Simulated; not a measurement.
## 1T-BiSCl monolayer in a perpendicular field

Aim: how the 1T-BiSCl monolayer screens a field along its normal, and what the field does to its bands. A positive field points along +c.

Main program and level: unnamed code; plane-wave DFT, PBEsol-D3(BJ), built-in PAW, in the first sound run; inputs show where later runs differ.

### 1. The starting structure

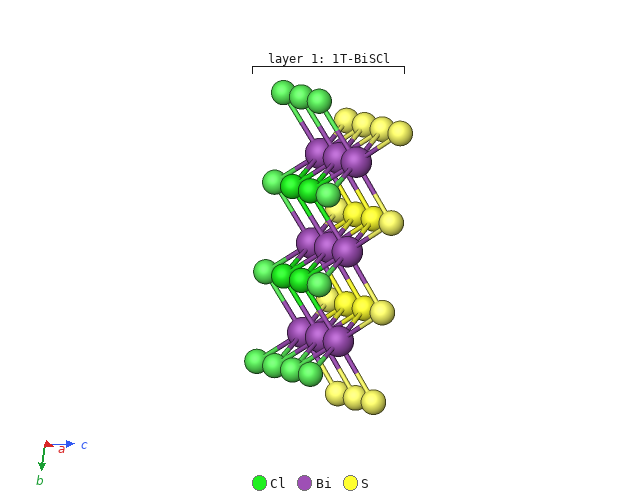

Start, viewed from the side, with the c axis across the page; chlorine green, bismuth purple, sulfur yellow. 2×2×1 cells are drawn. Some periodic images of atoms are drawn too.

The cell holds 3 atoms: 1 Cl, 1 Bi and 1 S. Cell: a = 4.080 Å, b = 4.080 Å, c = 36.609 Å, α = 90.0°, β = 90.0°, γ = 120.0°. Vacuum lies along c.

### 2. Relaxation

The starting cell is a guess, so the in-plane lattice and the atoms are relaxed first, with the slab cut off from its images along the normal.

Input file input.yaml:

```yaml
crystal:
  lattice:
    - [4.07975, 0.0, 0.0]
    - [-2.039875, 3.5331671411, 0.0]
    - [0.0, 0.0, 36.6092341162]
  atoms:
    - { symbol: Cl, position: [0.6666666667, 0.3333333333, 0.4616321649] }
    - { symbol: Bi, position: [0.0, 0.0, 0.5010370668] }
    - { symbol: S, position: [0.3333333333, 0.6666666667, 0.5383678351] }
  periodic: [true, true, false]
kpoints:
  mp_grid: { grid: [12, 12, 1] }
hamiltonian:
  xc: pbesol
  dispersion: d3bj
scf:
  occupations: { method: fermi_dirac, width: 0.05 }
  convergence: { dr2_threshold: 1.0e-09 }
relax:
  f_tol: 0.004
  max_steps: 90
  cell: {}
output:
  write_potential: true
  write_density: true
  volumetric_format: npy
```

Started as:

```console
dft run input.yaml --threads 2 --pin off --max-ram 3072MiB --backend cpu --events-out ev --progress --plain --runs-dir out
```

Numbers of over 12 decimals in the logs are rounded to 6 here.

What it wrote:

```text
Warning: relax.cell: scf.convergence.dr2_threshold = 1e-9 eV is looser than the 1.82841564201e-10 eV advised for a relaxation that steers and ends on the stress (1e-10 eV for each atom of the cell: 3, times the square of relax.cell.stress_2d_tol = 0.05 N/m over 12.8 Å (the atoms' height at the walk's start and 5 Å past either face), 3.903e-2 GPa, over a crystal's default 0.05). What an SCF threshold leaves in a stress goes as its square root, and in the free energy as the threshold itself, and one threshold admits the most on a small cell: [figures from the program's tests cut] Set scf.convergence.dr2_threshold to 1.82841564201e-10 eV or tighter. [rest of the remark cut]
Engine: dft, aarch64-unknown-linux-gnu
Pseudopotentials: kind: paw
Pseudopotential: Cl, paw, valence charge 7, recommended cutoff 420 eV (normal), Cl.paw
Pseudopotential: Bi, paw, valence charge 15, recommended cutoff 420 eV (normal), Bi.paw
Pseudopotential: S, paw, valence charge 6, recommended cutoff 420 eV (normal), S.paw
Functional definition: PBEsol
  exchange = pbesol_x
  correlation = pbesol_c
Crystal: 3 atoms, lattice volume = 527.702 Å³
Basis set: ecut = 420 eV, 10287 PW (Γ), exchange–correlation on 60×60×500 points (8 copies of the dense FFT grid, shifted against one another)
Bands: 18, of which v1, the nominal top of the filled ones, is band 14 counted from 1 (13 counted from 0)
Symmetry: 6 space group operations
Space group: P3m1 (ITA 156), of the structure as read, at distance tolerance 8.1e-5 Å
k-points: 19 of 144 (time reversal used)
Non-local potential: Cl, projectors of the file, l = 0: 2, l = 1: 2, l = 2: 2
Non-local potential: Bi, projectors of the file, l = 0: 2, l = 1: 2, l = 2: 2, l = 3: 2
Non-local potential: S, projectors of the file, l = 0: 2, l = 1: 2, l = 2: 2
PAW form: soft (Blöchl's): semilocal exchange-correlation on the pseudo side does not see the compensation charge
PAW frozen core: Cl, regenerated for the run's functional, and the local potential with it (the file was generated under x = pbe(κ = 0.804, μ = 0.219515), c = pbe(β = 0.066725))
PAW frozen core: Bi, regenerated for the run's functional, and the local potential with it (the file was generated under x = pbe(κ = 0.804, μ = 0.219515), c = pbe(β = 0.066725))
PAW frozen core: S, regenerated for the run's functional, and the local potential with it (the file was generated under x = pbe(κ = 0.804, μ = 0.219515), c = pbe(β = 0.066725))
PAW one-centre angular grid: Cl, 110 points (default); XC on 64 Gauss nodes
PAW one-centre angular grid: Bi, 590 points (default); XC on 64 Gauss nodes
PAW one-centre angular grid: S, 110 points (default); XC on 64 Gauss nodes
Initial density: superposition of atomic densities (neutral atoms: chi_scale 0, normalization atom), corrected by the library's trained network
Initial wavefunctions: pseudopotential atomic-orbital guess
Functional: x = pbesol(κ = 0.804, μ = 0.123457), c = pbesol(β = 0.046)
SCF iter   1: F=—  HF=-14189.905018 eV  |F-HF|=—  |Δ(HF+E_count)|=         —  Δρ=1.76e-3  dr2=3.82e-2  ethr=1.77e-3  ⟨swp⟩=16.5  Hψ=3395  notcnv=0
preconditioner: auto → Resta (q_TF=auto, 1.672 Å⁻¹)  ε∞=1.5  [insulator: Δε(μ)=1.355 eV  Ē_g=10.030 eV  σ=0.050 eV  W_gap=1.00  n_scr=18 (ndim 8)  ℏωp=6.9 eV  f_vac=0.819  D(μ)=0.00/eV (n_scr^D=0)  ε∞_Penn≈1.5  vacuum switching on, ρ_ref=7.3e-3 e/Å³]
SCF iter   2: F=—  HF=-14189.895712 eV  |F-HF|=—  |Δ(HF+E_count)|=   9.31e-3  Δρ=6.22e-4  dr2=3.04e-3  ethr=1.36e-4  ⟨swp⟩=4.1  Hψ=878  notcnv=0
SCF iter   3: F=—  HF=-14189.895582 eV  |F-HF|=—  |Δ(HF+E_count)|=   1.30e-4  Δρ=2.80e-4  dr2=2.07e-3  ethr=1.09e-5  ⟨swp⟩=3.6  Hψ=760  notcnv=0
SCF iter   4: F=—  HF=-14189.895603 eV  |F-HF|=—  |Δ(HF+E_count)|=   2.11e-5  Δρ=2.33e-4  dr2=1.22e-3  ethr=7.40e-6  ⟨swp⟩=2.1  Hψ=421  notcnv=0
SCF iter   5: F=—  HF=-14189.895580 eV  |F-HF|=—  |Δ(HF+E_count)|=   2.33e-5  Δρ=1.37e-4  dr2=3.84e-4  ethr=4.35e-6  ⟨swp⟩=1.3  Hψ=352  notcnv=0
SCF iter   6: F=—  HF=-14189.895595 eV  |F-HF|=—  |Δ(HF+E_count)|=   1.50e-5  Δρ=3.76e-5  dr2=2.41e-5  ethr=1.37e-6  ⟨swp⟩=1.8  Hψ=412  notcnv=0
SCF iter   7: F=—  HF=-14189.895560 eV  |F-HF|=—  |Δ(HF+E_count)|=   3.51e-5  Δρ=1.02e-5  dr2=4.62e-7  ethr=8.62e-8  ⟨swp⟩=3.3  Hψ=714  notcnv=0
SCF iter   8: F=—  HF=-14189.895542 eV  |F-HF|=—  |Δ(HF+E_count)|=   1.78e-5  Δρ=7.03e-6  dr2=4.69e-7  ethr=1.65e-9  ⟨swp⟩=3.1  Hψ=805  notcnv=0
SCF iter   9: F=—  HF=-14189.895542 eV  |F-HF|=—  |Δ(HF+E_count)|=   1.24e-7  Δρ=1.38e-6  dr2=1.28e-8  ethr=1.65e-9  ⟨swp⟩=2.2  Hψ=615  notcnv=0
SCF iter  10: F=—  HF=-14189.895542 eV  |F-HF|=—  |Δ(HF+E_count)|=   4.73e-9  Δρ=4.36e-7  dr2=1.58e-9  ethr=4.57e-11  ⟨swp⟩=2.9  Hψ=695  notcnv=0
SCF iter  11: F=-14189.895542 eV  HF=-14189.895542 eV  |F-HF|=7.28e-12  |Δ(HF+E_count)|=  5.06e-10  Δρ=7.80e-8  dr2=5.05e-11  ethr=3.57e-12  ⟨swp⟩=11.8  Hψ=2761  notcnv=0
SCF 1 converged in 11 iterations: F = -14189.895542 eV  dr2 = 5.05e-11
  greatest PAW one-centre occupation: 0.990 electrons in one spin orbital (limit 2), on the Bi atom at site 1 (counted from 0), in its partial waves of l = 2
relax step   1: F+E_penalty+E_count = -14189.89554207 eV  Δ(F+E_penalty+E_count) = +0.000e0 eV  max|allowed force component| = 1.237e0 eV/Å  Δτ_max = 0.0000 Å  P = +0.831 N/m  Ω = 527.702 Å³  fix = [c, alpha, beta]  reactions: c +0.000 N/m  (11 SCF iters, accepted)
Crystal: 3 atoms, lattice volume = 526.743 Å³
Basis set: ecut = 420 eV, 10275 PW (Γ), exchange–correlation on 60×60×500 points (8 copies of the dense FFT grid, shifted against one another)
Initial density: handed on by an earlier stage of this run
Initial wavefunctions: those handed on with the density
iter 1 solved again at ethr=1.61e-3 eV; its pass at ethr=3.10e-3 eV (dr2=4.51e-1 eV) is discarded
SCF iter   1: F=—  HF=-14190.115816 eV  |F-HF|=—  |Δ(HF+E_count)|=         —  Δρ=2.93e-3  dr2=4.56e-1  ethr=1.61e-3  ⟨swp⟩=1.6  Hψ=2606  notcnv=0
preconditioner: auto → Resta (q_TF=auto, 1.673 Å⁻¹)  ε∞=1.5  [insulator: Δε(μ)=1.522 eV  Ē_g=9.781 eV  σ=0.050 eV  W_gap=1.00  n_scr=18 (ndim 8)  ℏωp=6.9 eV  f_vac=0.813  D(μ)=0.00/eV (n_scr^D=0)  ε∞_Penn≈1.5  vacuum switching on, ρ_ref=6.9e-3 e/Å³]
SCF iter   2: F=—  HF=-14190.230908 eV  |F-HF|=—  |Δ(HF+E_count)|=   1.15e-1  Δρ=6.89e-3  dr2=1.67e0  ethr=1.61e-3  ⟨swp⟩=6.1  Hψ=1225  notcnv=0  recentre
SCF iter   3: F=—  HF=-14190.052638 eV  |F-HF|=—  |Δ(HF+E_count)|=   1.78e-1  Δρ=1.33e-3  dr2=4.04e-2  ethr=1.61e-3  ⟨swp⟩=4.8  Hψ=916  notcnv=0
SCF iter   4: F=—  HF=-14190.046207 eV  |F-HF|=—  |Δ(HF+E_count)|=   6.43e-3  Δρ=4.47e-4  dr2=8.78e-4  ethr=1.44e-4  ⟨swp⟩=4.1  Hψ=697  notcnv=0
[...]
SCF iter   7: F=—  HF=-14190.071041 eV  |F-HF|=—  |Δ(HF+E_count)|=   3.11e-6  Δρ=2.14e-5  dr2=4.10e-6  ethr=4.79e-8  ⟨swp⟩=2.5  Hψ=593  notcnv=0
SCF iter   8: F=—  HF=-14190.071036 eV  |F-HF|=—  |Δ(HF+E_count)|=   4.52e-6  Δρ=8.18e-6  dr2=6.55e-7  ethr=1.46e-8  ⟨swp⟩=2.6  Hψ=584  notcnv=0
SCF iter   9: F=—  HF=-14190.071018 eV  |F-HF|=—  |Δ(HF+E_count)|=   1.83e-5  Δρ=1.41e-6  dr2=1.31e-8  ethr=2.34e-9  ⟨swp⟩=2.9  Hψ=701  notcnv=0
SCF iter  10: F=-14190.071018 eV  HF=-14190.071018 eV  |F-HF|=9.04e-10  |Δ(HF+E_count)|=  8.22e-10  Δρ=3.59e-7  dr2=5.92e-10  ethr=3.57e-12  ⟨swp⟩=11.3  Hψ=3499  notcnv=0
SCF 3 converged in 10 iterations: F = -14190.071018 eV  dr2 = 5.92e-10
  Residual-converged pass: ⟨swp⟩=1.1  Hψ=423  notcnv=0  max |occ|·‖R‖ = 7.0e-9 eV (tolerance 1.0e-8 eV)  dr2=5.92e-10  dr2_onsite=3.51e-11  max |Δocc| = 1.9e-20
relax step   3: F+E_penalty+E_count = -14190.07101794 eV  Δ(F+E_penalty+E_count) = -2.466e-2 eV  max|allowed force component| = 3.605e-1 eV/Å  Δτ_max = 0.0756 Å  P = -1.260 N/m  Ω = 511.431 Å³  energy of the carried Pulay correction = +2.792e-4 eV  fix = [c, alpha, beta]  reactions: c -0.000 N/m  (10 SCF iters, accepted)
[...]
relax step   4: F+E_penalty+E_count = -14190.08726980 eV  Δ(F+E_penalty+E_count) = -1.625e-2 eV  max|allowed force component| = 1.220e-1 eV/Å  Δτ_max = 0.0086 Å  P = -0.554 N/m  Ω = 503.519 Å³  energy of the carried Pulay correction = +4.182e-4 eV  fix = [c, alpha, beta]  reactions: c -0.000 N/m  (9 SCF iters, accepted)
[...]
relax step   5: F+E_penalty+E_count = -14190.09121426 eV  Δ(F+E_penalty+E_count) = -3.944e-3 eV  max|allowed force component| = 2.505e-2 eV/Å  Δτ_max = 0.0198 Å  P = +0.003 N/m  Ω = 493.800 Å³  energy of the carried Pulay correction = +5.919e-4 eV  fix = [c, alpha, beta]  reactions: c +0.000 N/m  (9 SCF iters, accepted)
[...]
relax step   6: F+E_penalty+E_count = -14190.09132549 eV  Δ(F+E_penalty+E_count) = -1.112e-4 eV  max|allowed force component| = 1.207e-3 eV/Å  Δτ_max = 0.0067 Å  P = +0.001 N/m  Ω = 495.017 Å³  energy of the carried Pulay correction = +5.699e-4 eV  fix = [c, alpha, beta]  reactions: c +0.000 N/m  (8 SCF iters, accepted)
Basis set: ecut = 420 eV, 9795 PW (Γ), exchange–correlation on 54×54×500 points (8 copies of the dense FFT grid, shifted against one another)
Initial wavefunctions: pseudopotential atomic-orbital guess (no wavefunctions were taken with the density)
iter 1 solved again at ethr=1.39e-6 eV; its pass at ethr=3.10e-3 eV (dr2=3.90e-4 eV) is discarded
SCF iter   1: F=—  HF=-14190.090838 eV  |F-HF|=—  |Δ(HF+E_count)|=         —  Δρ=2.30e-5  dr2=4.98e-7  ethr=1.39e-6  ⟨swp⟩=5.4  Hψ=4838  notcnv=0
eigensolver tolerance schedule: the retry pair's looser diagonalisation over-reported the residual by 783.05 of it (diagonalisation noise at 0.54 of the residual, at the tolerance the schedule requests for it); recorded, not acted on — ethr = c·dr2/N_el stays at c = 1.0e-1
preconditioner: auto → Resta (q_TF=auto, 1.690 Å⁻¹)  ε∞=1.5  [insulator: Δε(μ)=1.840 eV  Ē_g=9.809 eV  σ=0.050 eV  W_gap=1.00  n_scr=18 (ndim 8)  ℏωp=7.1 eV  f_vac=0.810  D(μ)=0.00/eV (n_scr^D=0)  ε∞_Penn≈1.5  vacuum switching on, ρ_ref=7.0e-3 e/Å³]
SCF iter   2: F=—  HF=-14190.090804 eV  |F-HF|=—  |Δ(HF+E_count)|=   3.32e-5  Δρ=1.09e-5  dr2=1.38e-7  ethr=1.78e-9  ⟨swp⟩=4.7  Hψ=1079  notcnv=0
SCF iter   3: F=—  HF=-14190.090805 eV  |F-HF|=—  |Δ(HF+E_count)|=   1.97e-7  Δρ=5.81e-6  dr2=1.21e-6  ethr=4.92e-10  ⟨swp⟩=2.4  Hψ=625  notcnv=0  recentre
SCF iter   4: F=—  HF=-14190.090805 eV  |F-HF|=—  |Δ(HF+E_count)|=   1.24e-7  Δρ=1.69e-6  dr2=4.09e-9  ethr=4.92e-10  ⟨swp⟩=3.8  Hψ=715  notcnv=0
SCF iter   5: F=-14190.090805 eV  HF=-14190.090805 eV  |F-HF|=5.64e-10  |Δ(HF+E_count)|=   2.35e-9  Δρ=2.88e-7  dr2=7.64e-10  ethr=3.57e-12  ⟨swp⟩=17.9  Hψ=3525  notcnv=0
SCF 7 converged in 5 iterations: F = -14190.090805 eV  dr2 = 7.64e-10
relax step   7: F+E_penalty+E_count = -14190.09080454 eV  Δ(F+E_penalty+E_count) = +5.209e-4 eV  max|allowed force component| = 1.307e-3 eV/Å  Δτ_max = 0.0000 Å  P = +0.000 N/m  Ω = 495.017 Å³  fix = [c, alpha, beta]  reactions: c +0.000 N/m  stress off target by 1.22e-4 N/m on what of the cell is left free  SCF on the basis re-selected at this cell (its energy is not comparable with the rows above)  (5 SCF iters)
basis re-selected at this cell: Δ(F+E_penalty+E_count) = +5.209e-4 eV, ΔP = -0.001 N/m vs the last step (what re-selecting the basis moved, of the pressure what is left beyond the Pulay correction that the steps carried, after the strain that the cell walked since its last selection, with what the two solves' SCF thresholds leave and, on support functions, any second-order correction that the steps lacked; it is no measure of the basis error at this ecutwfc). The dense FFT grid was sized anew with the basis: this SCF ran on 27×27×250 points, the steps before it on 30×30×250, so part of this shift can come from that change (see relax.cell in the input reference). [rest of the remark cut]
WARN: The output density's exchange-correlation potential varies sharply where the density is thin. Do not read a vacuum level from v_tot or v_xc, or from such a field of the output density. On a cell that repeats whose density bears no net charge and no dipole along the vacuum's axis use v_es (v_loc + v_h of the components); under efield.dipole_correction with no amplitude use v_es + v_field, which holds any externa [...]
SCF converged after 5 iterations
Free energy (F): -14190.090805 eV
Harris-Foulkes:  -14190.090805 eV  (|F-HF|=5.64e-10)
Internal energy: -14190.090805 eV  (E = F + TS)
E sigma→0 (E₀):  -14190.090805 eV
Fermi energy:    -5.772885 eV
--- Per-component energies (eV) ---
  E_band       = -506.454832
  E_kinetic    = 567.493151
  E_local      = -42539.261522  (includes V_loc(G=0)·N_el)
  E_nonlocal   = 622.466457
  E_hartree    = 20742.127187
  E_xc         = -352.521513
  E_vxc        = -352.712255  (∫ρ·V_xc dr)
  E_paw        = -11734.542233  (= ΣΔE_a)
  E_vpaw       = -288.692735  (= ΣTr[D̂ρ^β])
  E_aug_tail   = -0.000365  (compensation charges beyond the density's cutoff)
  E_ewald      = 18504.421725
  E_disp       = -0.503825  (pairwise vdW)
  E_core_change = 0.230134  (= ΣΔE_core)
  E_smearing   = -0.000000  (= −TS)
  E_closure    = 0.000000  (closes the sum)
  Σ components = -14190.090805   (vs F -14190.090805, Δ=0.00e0)
--- Forces (eV/Å), atoms counted from 1 ---
  atom   1  Cl    -0.00000000     0.00000000    -0.00130657
  atom   2  Bi    -0.00000000     0.00000000     0.00050919
  atom   3  S      0.00000000    -0.00000000     0.00079851
  max |Σ_I F_I| component: 1.12e-6 eV/Å
--- 2D stress c σ (N/m, compression-positive) ---
        0.000122       0.000000       0.000000
        0.000000       0.000122      -0.000000
        0.000000      -0.000000       0.000000
  P = ½ c Tr σ = 0.0001 N/m
--- Band table (eV; the first three rows and the last of 19) ---
  k-point 0: bands = [... 10 lower, -8.6216, -7.7045, -7.7045, -7.0995, -4.9282, -3.3634, -3.3634, -0.4996]
  k-point 1: bands = [... 10 lower, -8.6674, -8.0217, -7.7428, -6.8941, -4.6219, -3.4490, -3.2520, -0.3977]
  k-point 2: bands = [... 10 lower, -8.9012, -8.2398, -7.8329, -6.7804, -4.1976, -3.2987, -2.9867, -0.1974]
  k-point 18: bands = [... 10 lower, -10.2029, -8.4872, -8.1145, -7.0940, -3.0321, -2.5309, -1.9497, 1.2040]
--- Relaxed structure (6 steps of the walk, 6 accepted, 1 SCFs on fresh bases) ---
  F+E_penalty+E_count = -14190.09080454 eV   max|allowed force component| = 1.307e-3 eV/Å   (the final SCF, on the basis selected at the relaxed cell)
  cell:  # Å, volume = 495.0167 Å³
    - [3.951385, 0, 0]
    - [-1.975692, 3.421999, 0]
    - [0, 0, 36.6092341162]
  atoms:
    - { symbol: Cl, position: [0.666667, 0.333333, 0.454967] }
    - { symbol: Bi, position: [3.215924096492787e-18, 0, 0.503206] }
    - { symbol: S, position: [0.333333, 0.666667, 0.542864] }
```

Elapsed: 64 s, on 2 threads of Arm Neoverse V2, shared host; peak memory 0.72 GiB.

The steps of the relaxation:

| step | energy less that of the first step (eV) | largest force component (eV/Å) | volume (Å³) |
| --- | --- | --- | --- |
| 1 | 0.0000 | 1.2375 | 527.70 |
| 2 | -0.1508 | 0.3623 | 526.74 |
| 3 | -0.1755 | 0.3605 | 511.43 |
| 4 | -0.1917 | 0.1220 | 503.52 |
| 5 | -0.1957 | 0.0250 | 493.80 |
| 6 | -0.1958 | 0.0012 | 495.02 |
| 7* | -0.1953 | 0.0013 | 495.02 |

Relaxation steps marked * repeat the geometry before them on a plane-wave basis chosen anew for their cell, so energy and pressure can jump there.

Forces are held to the 6 operations that the run works with; a distortion that breaks them can't arise in this run.

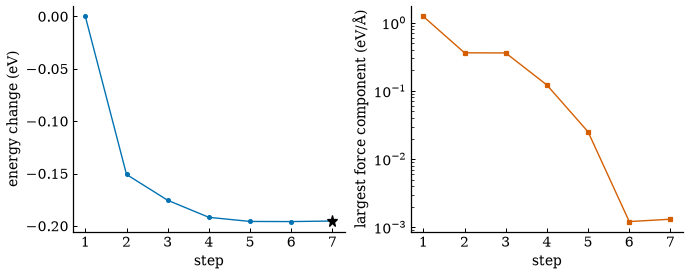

Energy and largest force along the relaxation. Stars mark steps on a basis chosen anew.

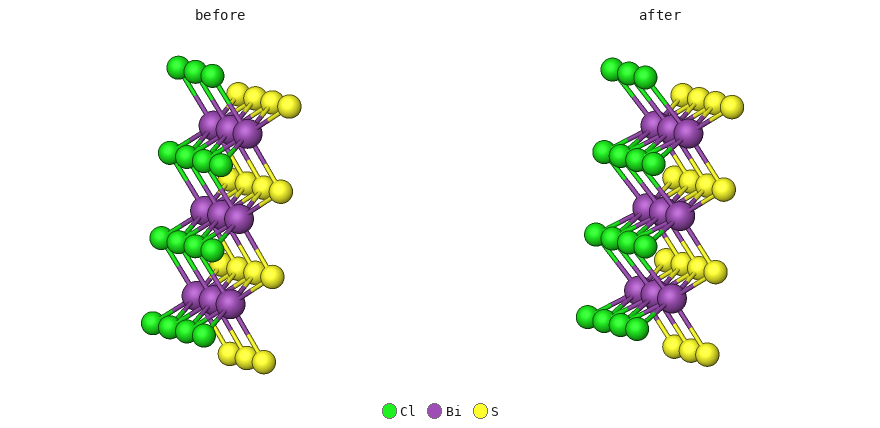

Before and after, at one scale.

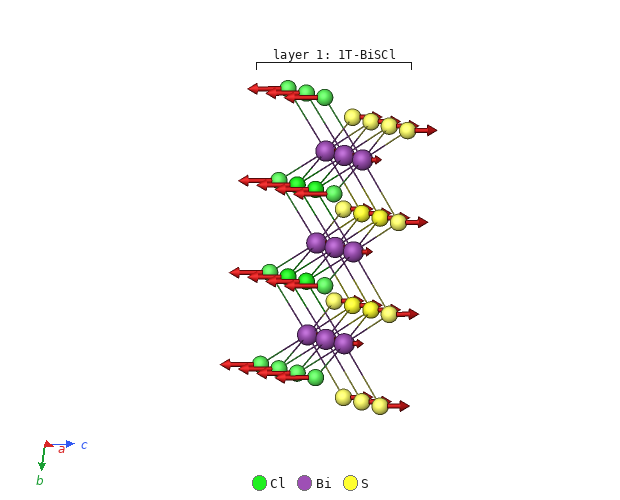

Displacements in the relaxation, exaggerated, measured against the changing cell; the longest in the cell stands for 0.24 Å. 2×2×1 cells are drawn. Some periodic images of atoms are drawn too.

| cell as run | before | after | change |
| --- | --- | --- | --- |
| a (Å) | 4.080 | 3.951 | -3.1 % |
| b (Å) | 4.080 | 3.951 | -3.1 % |

The atoms that moved most (Å, along periodic axes as changes of fractional coordinates times the final cell, across vacuum about the mean position):

```
atom     dx     dy      dz  length
 Cl1  0.000  0.000  -0.244   0.244
  S3  0.000  0.000   0.165   0.165
 Bi2  0.000  0.000   0.079   0.079
```

Final coordinates:

```cif
data_structure
_symmetry_space_group_name_H-M 'P 1'
_symmetry_Int_Tables_number 1
_cell_length_a 3.9514
_cell_length_b 3.9514
_cell_length_c 36.6092
_cell_angle_alpha 90.000
_cell_angle_beta 90.000
_cell_angle_gamma 120.000
_cell_volume 495.02
loop_
_atom_site_label
_atom_site_type_symbol
_atom_site_fract_x
_atom_site_fract_y
_atom_site_fract_z
_atom_site_occupancy
Cl1 Cl 0.66667 0.33333 0.45497 1
Bi2 Bi 0.00000 0.00000 0.50321 1
S3 S 0.33333 0.66667 0.54286 1
```

Numbers from this step:

* gap on the k-mesh: 1.840 eV

The lattice constant a goes from 4.080 to 3.951 Å.

(Continued in part 2 of 3.)

[Logs are printed without paths, hosts, clocks, repeated set-up lines and the standing remarks that a program may print on its own settings, such as how far it seeks lower states.]

[Hosts, paths, dates, database ids (printed as entryN), source tags and the programs' standing remarks are cut or masked in the printed files.]

[Maps of the electrostatic potential energy from the program leave out the sawtooth potential of an applied field or a dipole correction, so their vacuum need not be flat; planar profiles and work functions include it.]
